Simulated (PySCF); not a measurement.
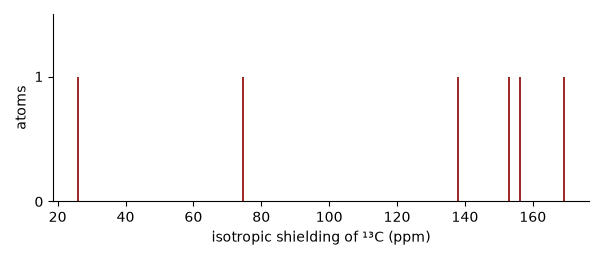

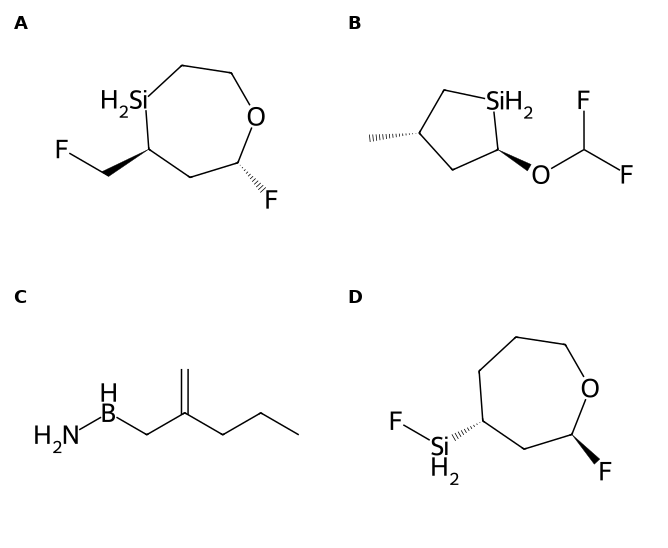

The sticks are computed shieldings of one of the molecules, for one fixed geometry (GFN2-xTB) with near-equal lines merged to their mean. Low shielding means a high chemical shift. Method: GIAO PBE0/pcSseg-1 NMR shielding, non-relativistic, gas phase (PySCF 2.14.0).

Which molecule gives this pattern?

C, `C=C(CBN)CCC`. Its 6 C atoms give lines at 25.9, 74.7, 137.9, 153.0, 156.1, 169.3 ppm.

The geometry is semi-empirical. Around B, Si such bond lengths and angles can be off by a tenth of an ångström or more and by several degrees, and values that hang on the shape move with them.

Run times: 4 timed runs behind this (PBE0/pcSseg-1 NMR shielding; inputs of 22 atoms) needed 98 s to 3 min of wall time each, on one thread of Intel Xeon at 2.5 GHz. The hosts were shared, so the times are rough.
